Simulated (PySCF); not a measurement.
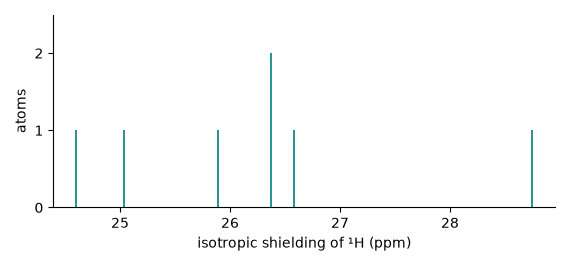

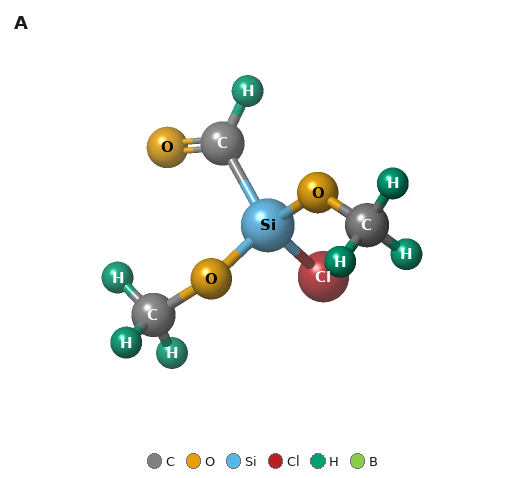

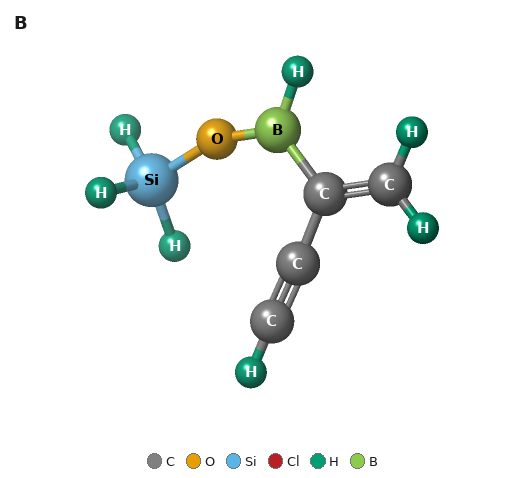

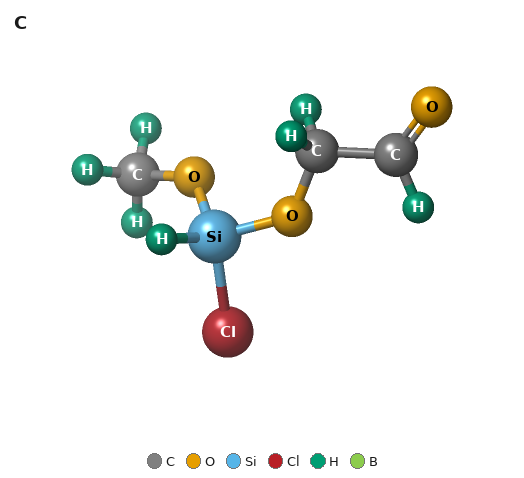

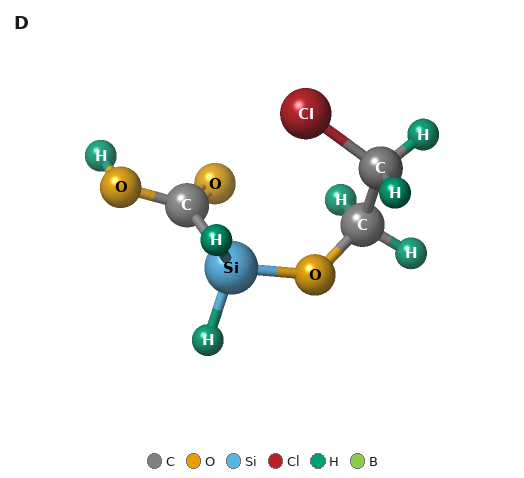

The sticks are computed shieldings of one of the molecules, for one fixed geometry (GFN2-xTB) with near-equal lines merged to their mean. Low shielding means a high chemical shift. Method: GIAO PBE0/pcSseg-1 NMR shielding, non-relativistic, gas phase (PySCF 2.14.0).

Question: Which molecule gives this pattern?

Answer: B, `C#CC(=C)BO[SiH3]`. Its 7 H atoms give lines at 24.60, 25.03, 25.89, 26.37 (2 atoms), 26.58, 28.75 ppm.

The geometry is semi-empirical. Around B, Si such bond lengths and angles can be off by a tenth of an ångström or more and by several degrees, and values that hang on the shape move with them.

Run times: 4 timed runs behind this (PBE0/pcSseg-1 NMR shielding; inputs of 14 to 15 atoms) needed 36 to 67 s of wall time each, on one thread of Arm Neoverse N1. The hosts were shared, so the times are rough.
